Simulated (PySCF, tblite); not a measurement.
# C7H12AsB: geometry, infrared bands and NMR shifts

Wanted: the infrared bands and NMR shifts of C7H12AsB (`C=C/C=C/CC(=C)B[AsH2]`), by calculation.

Programs: tblite 0.8.0 and PySCF 2.14.0, with density-fitted response routines of our own. Each step states its level of theory. These are calculated values for one molecule in the gas phase, unless marked as measured. Atoms count from 0, in the outputs and in this text.

## Step 1: The molecule as given

21 atoms, charge 0, multiplicity 1; geometry from: force field or distance geometry start.

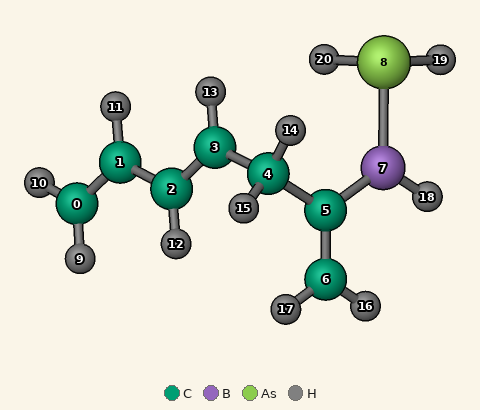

The starting geometry (carbon teal, boron purple, arsenic green, hydrogen grey), atoms numbered.

## Step 2: Optimising the geometry with GFN2-xTB

Job settings and geometry (Å):

```
{"job": {"kind": "relax", "xc": "GFN2-xTB", "basis": "xTB"}, "charge": 0, "multiplicity": 1}
C      3.769900    -0.357600    -0.010900
C      2.600900    -0.657300     0.562200
C      1.457300     0.238900     0.492700
C      0.287600    -0.063300     1.064000
C     -0.902600     0.839700     1.004000
C     -1.484300     0.864300    -0.402900
C     -1.181000     1.873100    -1.240900
B     -2.394700    -0.309600    -0.902500
As    -2.823900    -1.935000     0.269000
H      3.879700     0.568500    -0.556700
H      4.597500    -1.036000     0.060700
H      2.519700    -1.600100     1.115400
H      1.534900     1.177400    -0.044600
H      0.196500    -0.998300     1.623900
H     -1.679600     0.495900     1.711500
H     -0.613100     1.863400     1.342300
H     -1.573100     1.901300    -2.246900
H     -0.536800     2.678600    -0.922700
H     -2.842100    -0.282800    -1.997400
H     -3.420100    -2.722700    -0.934700
H     -1.401500    -2.521400     0.065700
```

Command:

```console
> OMP_NUM_THREADS=1 python probes_run.py task.json out
```

The driver reads the jobs from task.json and runs them one after another.

The program printed:

```text
step      E/eV     max force
  0    -669.06170    0.751
  1    -669.10896    0.543
  2    -669.14906    0.605
  3    -669.17024    0.333
  4    -669.18031    0.358
  5    -669.18877    0.244
  6    -669.19483    0.221
  7    -669.19749    0.101
  8    -669.19871    0.084
  9    -669.19976    0.114
 10    -669.20085    0.108
 11    -669.20178    0.088
 12    -669.20265    0.083
 13    -669.20353    0.099
 14    -669.20433    0.091
 15    -669.20507    0.061
 16    -669.20580    0.082
 17    -669.20655    0.085
 18    -669.20718    0.084
 19    -669.20764    0.052
 20    -669.20805    0.050
 21    -669.20853    0.058
 22    -669.20905    0.072
 23    -669.20953    0.052
 24    -669.20997    0.060
 25    -669.21050    0.067
 26    -669.21122    0.083
 27    -669.21198    0.071
 28    -669.21256    0.051
 29    -669.21298    0.047
 30    -669.21340    0.070
 31    -669.21389    0.078
 32    -669.21435    0.050
 33    -669.21470    0.041
 34    -669.21503    0.043
 35    -669.21549    0.073
 36    -669.21609    0.074
 37    -669.21668    0.059
 38    -669.21714    0.054
 39    -669.21752    0.054
 40    -669.21798    0.066
 41    -669.21857    0.067
 42    -669.21918    0.061
 43    -669.21973    0.049
 44    -669.22019    0.063
 45    -669.22064    0.051
 46    -669.22107    0.058
 47    -669.22145    0.045
 48    -669.22175    0.044
 49    -669.22203    0.039
 50    -669.22236    0.051
 51    -669.22277    0.049
 52    -669.22323    0.057
 53    -669.22367    0.060
 54    -669.22404    0.044
 55    -669.22434    0.051
 56    -669.22462    0.045
 57    -669.22491    0.061
 58    -669.22515    0.047
 59    -669.22535    0.043
 60    -669.22553    0.042
 61    -669.22575    0.043
 62    -669.22605    0.040
 63    -669.22629    0.034
 64    -669.22649    0.027
 65    -669.22671    0.035
 66    -669.22693    0.034
 67    -669.22714    0.038
 68    -669.22732    0.035
 69    -669.22749    0.029
 70    -669.22768    0.034
 71    -669.22789    0.033
 72    -669.22810    0.036
 73    -669.22833    0.038
 74    -669.22856    0.044
 75    -669.22885    0.042
 76    -669.22920    0.047
 77    -669.22960    0.052
 78    -669.23003    0.048
 79    -669.23049    0.045
 80    -669.23104    0.065
 81    -669.23180    0.100
 82    -669.23218    0.156
 83    -669.23387    0.122
 84    -669.23522    0.102
 85    -669.23796    0.094
 86    -669.23832    0.125
 87    -669.23989    0.116
 88    -669.24117    0.092
 89    -669.24253    0.101
 90    -669.24398    0.072
 91    -669.24481    0.064
 92    -669.24578    0.059
 93    -669.24669    0.044
 94    -669.24706    0.046
 95    -669.24752    0.053
 96    -669.24800    0.048
 97    -669.24855    0.051
 98    -669.24895    0.059
 99    -669.24965    0.057
100    -669.25015    0.039
101    -669.25044    0.056
102    -669.25065    0.035
103    -669.25084    0.031
104    -669.25114    0.027
105    -669.25126    0.025
106    -669.25145    0.027
107    -669.25157    0.028
108    -669.25168    0.027
109    -669.25180    0.022
110    -669.25193    0.026
111    -669.25206    0.030
112    -669.25222    0.026
113    -669.25243    0.030
114    -669.25268    0.032
115    -669.25289    0.034
116    -669.25306    0.034
117    -669.25324    0.034
118    -669.25344    0.029
119    -669.25364    0.033
120    -669.25382    0.028
121    -669.25397    0.029
122    -669.25409    0.029
123    -669.25424    0.030
124    -669.25446    0.035
125    -669.25470    0.047
126    -669.25498    0.056
127    -669.25534    0.057
128    -669.25576    0.042
129    -669.25617    0.044
130    -669.25654    0.046
131    -669.25689    0.033
132    -669.25713    0.032
133    -669.25723    0.023
134    -669.25734    0.018
135    -669.25745    0.020
136    -669.25755    0.022
137    -669.25766    0.024
138    -669.25778    0.023
139    -669.25793    0.024
140    -669.25810    0.024
141    -669.25829    0.029
142    -669.25846    0.030
143    -669.25860    0.027
144    -669.25873    0.021
145    -669.25886    0.022
146    -669.25898    0.020
147    -669.25906    0.020
148    -669.25911    0.018
149    -669.25916    0.012
150    -669.25920    0.014
151    -669.25924    0.015
152    -669.25928    0.014
153    -669.25931    0.016
154    -669.25935    0.014
155    -669.25939    0.017
156    -669.25945    0.020
157    -669.25951    0.022
158    -669.25958    0.021
159    -669.25966    0.022
160    -669.25975    0.021
161    -669.25983    0.019
162    -669.25990    0.020
163    -669.25996    0.019
164    -669.26002    0.017
165    -669.26007    0.015
166    -669.26011    0.013
167    -669.26014    0.010
168    -669.26016    0.011
169    -669.26019    0.011
170    -669.26022    0.009
```

Along the way: (not every step is listed)

```tsv
step	energy from step 0 (eV)	largest force (eV/Å)
0	0.0000	0.7508
1	-0.0473	0.5432
2	-0.0874	0.6046
3	-0.1085	0.3327
4	-0.1186	0.3579
5	-0.1271	0.2438
6	-0.1331	0.2208
7	-0.1358	0.1011
8	-0.1370	0.0841
23	-0.1478	0.0517
38	-0.1554	0.0544
53	-0.1620	0.0602
68	-0.1656	0.0348
83	-0.1722	0.1220
98	-0.1873	0.0594
113	-0.1907	0.0299
128	-0.1941	0.0422
143	-0.1969	0.0269
158	-0.1979	0.0208
165	-0.1984	0.0154
166	-0.1984	0.0132
167	-0.1984	0.0103
168	-0.1985	0.0114
169	-0.1985	0.0110
170	-0.1985	0.0091
```

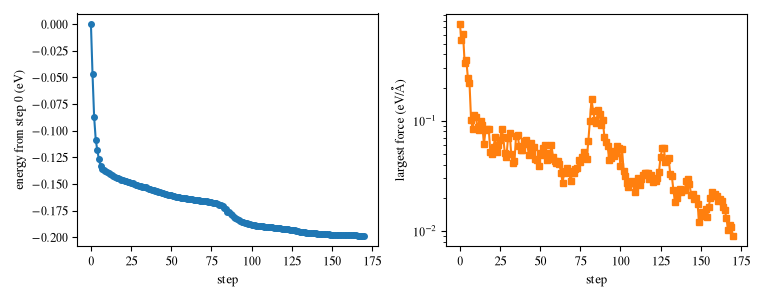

Energy and force, step by step.

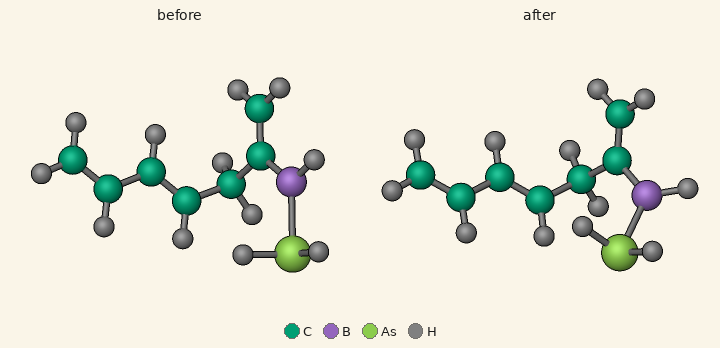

The geometry before (left) and after (right).

Distances of close pairs at the start and the end, largest changes first:

```tsv
bond	before (Å)	after (Å)	change (Å)
As8–H19	1.557	1.501	-0.056
As8–H20	1.552	1.499	-0.053
B7–As8	2.049	1.999	-0.050
C4–H15	1.116	1.092	-0.024
C5–B7	1.567	1.549	-0.019
C1–H11	1.096	1.083	-0.013
C5–C6	1.346	1.334	-0.012
C4–H14	1.106	1.094	-0.011
```

The end geometry stands in the next job.

## Step 3: Infrared spectrum with GFN2-xTB

Job settings and geometry (Å):

```
{"job": {"kind": "ir", "xc": "GFN2-xTB", "basis": "xTB"}, "charge": 0, "multiplicity": 1}
C      3.789938    -0.555754     0.261325
C      2.527314    -0.767131     0.618724
C      1.506399     0.254188     0.594321
C      0.246804     0.044118     0.973855
C     -0.837463     1.070706     0.909255
C     -1.640962     0.902638    -0.372786
C     -1.448911     1.770814    -1.367430
B     -2.600639    -0.302374    -0.531079
As    -2.101882    -2.165707    -0.005597
H      4.127153     0.414056    -0.067092
H      4.529327    -1.337396     0.282030
H      2.208590    -1.749896     0.944625
H      1.813549     1.233449     0.248167
H     -0.042676    -0.940732     1.333477
H     -1.507424     0.952887     1.766383
H     -0.405612     2.073744     0.934431
H     -1.988690     1.690231    -2.297097
H     -0.729988     2.574066    -1.306654
H     -3.686382    -0.092873    -0.930160
H     -2.903177    -2.828650    -1.088580
H     -0.864187    -2.223442    -0.848765
```

The program printed:

```text
mode    cm-1     km/mol
  1       7.5      0.03
  2      34.1      0.65
  3      66.2      2.41
  4     106.9      0.12
  5     129.8      0.34
  6     146.3      0.43
  7     197.0      0.63
  8     206.2      1.17
  9     246.1      5.78
 10     308.4      2.28
 11     381.3      1.34
 12     428.7      3.43
 13     438.0      2.80
 14     470.1     10.69
 15     527.7     15.24
 16     585.5     16.53
 17     632.5      3.08
 18     685.7      2.59
 19     702.7     20.41
 20     737.8     35.49
 21     784.8      1.37
 22     850.7      5.37
 23     881.5     14.70
 24     894.8     18.44
 25     915.5      3.41
 26     956.2      0.40
 27     966.9      2.97
 28     978.6      2.20
 29    1011.0    189.72
 30    1031.7     62.05
 31    1036.4     31.30
 32    1081.0     11.03
 33    1131.8      1.89
 34    1189.6      1.93
 35    1228.0     10.22
 36    1232.8      6.14
 37    1273.2      1.06
 38    1285.5      1.38
 39    1306.9      1.08
 40    1413.6      0.46
 41    1416.5      1.43
 42    1470.7      3.00
 43    1638.6     11.29
 44    1666.8      2.91
 45    1677.0     13.80
 46    1908.0    659.56
 47    1922.2    716.65
 48    2582.7    153.59
 49    2940.5     33.63
 50    2969.0      8.17
 51    2979.8     81.56
 52    3042.5      4.55
 53    3053.8     64.94
 54    3071.5     33.10
 55    3098.8     23.30
 56    3103.0     48.47
 57    3130.8     44.31
```

The strongest bands and the atoms that carry them (share of the mass-weighted mode):

```tsv
cm⁻¹	km/mol	atoms
1011	189.7	H20 42 %, H19 41 %
1032	62.0	H11 36 %, H12 20 %, H9 18 %, H13 13 %
1908	659.6	H19 94 %
1922	716.6	H20 94 %
2583	153.6	H18 92 %
2980	81.6	H13 70 %, H15 22 %
3054	64.9	H12 65 %, H11 25 %
3103	48.5	H16 81 %
```

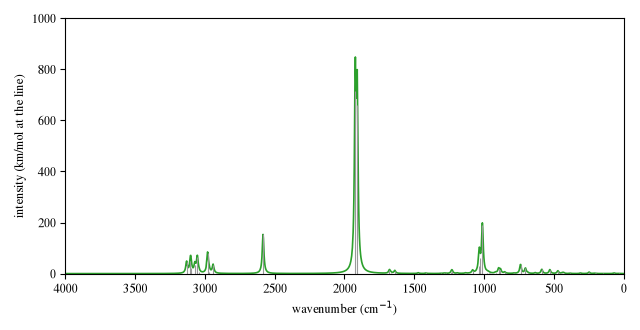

The infrared spectrum from these modes, unscaled. Lines are broadened to a width of 14 cm⁻¹ (Lorentzian).

## Step 4: Nuclear shieldings: PBE0/pcSseg-1

Same as in step 3 but for these lines:

```diff
@@ -1,2 +1,2 @@
-{"job": {"kind": "ir", "xc": "GFN2-xTB", "basis": "xTB"}, "charge": 0, "multiplicity": 1}
+{"job": {"kind": "nmr", "xc": "PBE0", "basis": "pcSseg-1"}, "charge": 0, "multiplicity": 1}
 C      3.789938    -0.555754     0.261325
```

With the program's defaults for keys left out, this is: GIAO PBE0/pcSseg-1 NMR shielding, non-relativistic, gas phase.

The program printed:

```text
coarse grid: 78440 points
cycle   1  E = -2533.6277236759  dE =  1.699e-01  |g| = 7.706e-01  |ddm| = 4.197e+00
cycle   2  E = -2533.6331265677  dE = -5.403e-03  |g| = 6.026e-01  |ddm| = 8.645e-01
cycle   3  E = -2533.6846956584  dE = -5.157e-02  |g| = 1.110e-01  |ddm| = 5.700e-01
cycle   4  E = -2533.6872240266  dE = -2.528e-03  |g| = 3.687e-02  |ddm| = 1.597e-01
cycle   5  E = -2533.6875859092  dE = -3.619e-04  |g| = 8.499e-03  |ddm| = 4.059e-02
cycle   6  E = -2533.6876033610  dE = -1.745e-05  |g| = 3.001e-03  |ddm| = 1.125e-02
cycle   7  E = -2533.6876058888  dE = -2.528e-06  |g| = 7.175e-04  |ddm| = 3.597e-03
final grid: 167208 points
cycle   8  E = -2533.6876117847  dE = -2.298e-08  |g| = 9.079e-04  |ddm| = 3.360e-03
cycle   9  E = -2533.6876114730  dE =  3.118e-07  |g| = 1.412e-03  |ddm| = 1.991e-03
cycle  10  E = -2533.6876119932  dE = -5.202e-07  |g| = 2.057e-04  |ddm| = 1.259e-03
cycle  11  E = -2533.6876120047  dE = -1.154e-08  |g| = 3.464e-05  |ddm| = 2.082e-04
cycle  12  E = -2533.6876120050  dE = -2.901e-10  |g| = 1.015e-05  |ddm| = 3.945e-05
converged SCF energy = -2533.6876120050

GIAO shielding tensors (ppm)
atom      isotropic    diamagn.    paramagn.     s11        s22        s33       span
  0 C       63.808     252.778    -188.970    -43.002     73.530    160.896    203.899
  1 C       40.834     255.089    -214.255    -74.029     46.715    149.815    223.843
  2 C       46.189     256.539    -210.350    -54.720     58.266    135.021    189.741
  3 C       43.708     260.610    -216.902    -63.773     46.184    148.714    212.487
  4 C      140.142     247.909    -107.767    117.113    148.341    154.972     37.859
  5 C       16.784     260.212    -243.428   -100.834     -6.521    157.707    258.541
  6 C       59.862     252.780    -192.919    -35.087     59.561    155.111    190.198
  7 B        1.934     189.977    -188.043   -102.413    -16.637    124.851    227.264
  8 As    1773.049    2879.771   -1106.722   1628.190   1743.882   1947.076    318.886
  9 H       26.254      31.189      -4.935     23.273     25.342     30.149      6.876
 10 H       26.348      27.794      -1.446     23.877     25.339     29.827      5.950
 11 H       25.041      32.222      -7.181     22.074     23.591     29.457      7.383
 12 H       25.266      36.159     -10.893     22.144     23.830     29.825      7.680
 13 H       25.096      36.022     -10.926     21.432     23.759     30.096      8.664
 14 H       28.544      30.872      -2.327     25.900     27.492     32.242      6.342
 15 H       28.760      33.463      -4.704     25.379     28.039     32.861      7.481
 16 H       26.499      30.018      -3.519     23.388     25.422     30.686      7.298
 17 H       25.834      32.407      -6.573     21.845     26.277     29.380      7.535
 18 H       22.126      29.063      -6.937     13.994     24.858     27.526     13.532
 19 H       28.400      29.284      -0.884     21.172     22.980     41.048     19.876
 20 H       28.644      32.265      -3.621     20.753     25.848     39.329     18.576
```

It took 77 s on 1 thread of Arm Neoverse V1, shared host; peak memory 1 GiB.

Shifts follow as δ = σ(reference) − σ, with reference shieldings (ppm) from runs at the same level and on the same kind of geometry: 1H TMS 31.72, 13C TMS 186.9, 11B BF3·OEt2 100.1, 75As AsH3 1989. The references are single molecules in the gas phase. Shifts against hydride references such as AlH4− lie on their own scale. Atoms listed in one row are averaged.

```tsv
atoms	environment	σ (ppm)	δ (ppm)
C5	fully substituted alkene carbon	16.8	170.1
C1	alkene CH	40.8	146.1
C3	alkene CH	43.7	143.2
C2	alkene CH	46.2	140.7
C6	terminal =CH2 carbon	59.9	127.1
C0	terminal =CH2 carbon	63.8	123.1
C4	allylic sp3 CH2	140.1	46.8
H18	hydrogen on a boron bonded to C, As	22.13	9.59
H11	hydrogen on an alkene CH	25.04	6.68
H13	hydrogen on an alkene CH	25.10	6.62
H12	hydrogen on an alkene CH	25.27	6.45
H17	hydrogen on a terminal =CH2 carbon	25.83	5.88
H9	hydrogen on a terminal =CH2 carbon	26.25	5.46
H10	hydrogen on a terminal =CH2 carbon	26.35	5.37
H16	hydrogen on a terminal =CH2 carbon	26.50	5.22
H19, H20	hydrogen on an arsenic bonded to B	28.52	3.20
H14, H15	hydrogen on an allylic sp3 CH2	28.65	3.06
B7	boron bonded to C, As, H	1.9	98.1
As8	arsenic bonded to B, 2 H	1773	216
```

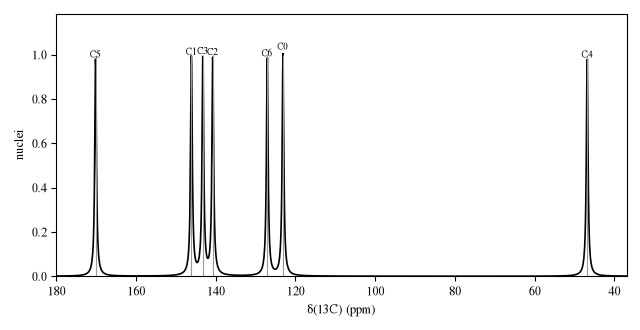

13C lines at the computed shifts, without couplings. Lines are broadened to a width of 0.49 ppm (Lorentzian).

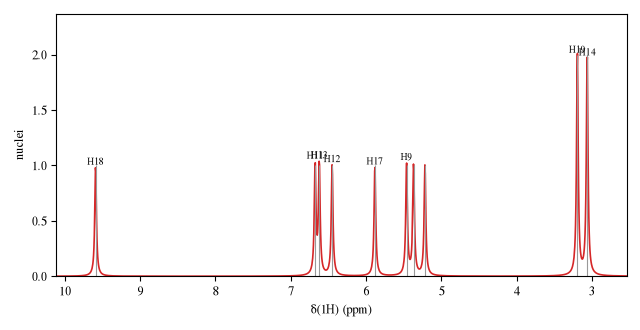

1H lines at the computed shifts, without couplings. Lines are broadened to a width of 0.03 ppm (Lorentzian).

The run also stored atomic charges by several schemes (e):

```tsv
atoms	Mulliken	IAO	Hirshfeld	ESP fit
C0	-0.14	-0.32	-0.10	-0.44
C1	-0.18	-0.13	-0.05	-0.11
C2	-0.06	-0.15	-0.05	-0.10
C3	-0.23	-0.13	-0.04	-0.18
C4	-0.08	-0.26	-0.07	-0.28
C5	-0.45	-0.09	-0.06	-0.02
C6	-0.09	-0.29	-0.09	-0.48
B7	0.31	-0.05	0.10	0.34
As8	-0.29	0.11	0.06	-0.24
```

Mulliken charges:

C0 -0.14; C1 -0.18; C2 -0.06; C3 -0.23; C4 -0.08; C5 -0.45; C6 -0.09; B7 0.31; As8 -0.29; H9 0.11; H10 0.12; H11 0.10; H12 0.09; H13 0.14; H14 0.13; H15 0.12; H16 0.11; H17 0.11; H18 0.05; H19 0.07; H20 0.08

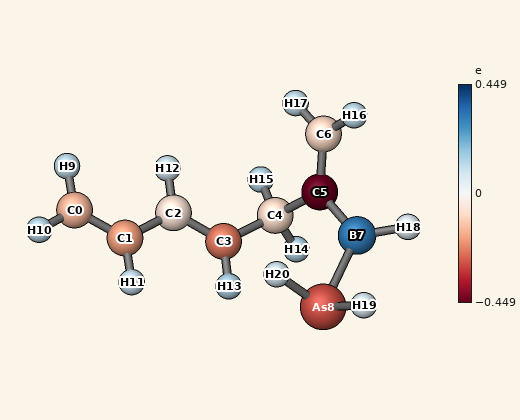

Mulliken charges, as colours on the atoms.

Mayer bond orders: C0–C1 1.90, C1–C2 1.10, C2–C3 1.78, C3–C4 1.04, C4–C5 1.00, C5–C6 1.93, C5–B7 0.97, B7–As8 1.07.

## Step 5: Results

| quantity | value |
| --- | --- |
| strongest single infrared mode (GFN2-xTB) | 1922 cm⁻¹, 717 km/mol |
| zero-point energy (GFN2-xTB) | 100.3 kcal/mol |
| 13C shifts against TMS (PBE0/pcSseg-1) | 170.1, 146.1, 143.2, 140.7, 127.1, 123.1, 46.8 ppm |
| 1H shifts against TMS (PBE0/pcSseg-1, means over atoms taken as alike) | 9.59, 6.68, 6.62, 6.45, 5.88, 5.46, 5.37, 5.22, 3.20, 3.06 ppm |
| 11B shifts against BF3·OEt2 (PBE0/pcSseg-1) | 98.1 ppm |
| 75As shifts against AsH3 (PBE0/pcSseg-1) | 216 ppm |

What this shows: Relaxing lowered the energy by 0.199 eV in 170 steps; the close pair that moved most is As8–H19, from 1.557 to 1.501 Å. All 57 modes are real, so the xTB geometry is a minimum. The strongest single mode, at 1922 cm⁻¹, moves mainly H20. Unscaled tight-binding wavenumbers are off by several per cent, some by more. Its intensities can rank the bands wrongly. At PBE0/pcSseg-1: The widest tensor belongs to As8: span 319 ppm, with a paramagnetic part of -1107 ppm. Spin-orbit coupling is left out, which matters for shieldings and couplings at and beside the heavy atoms.
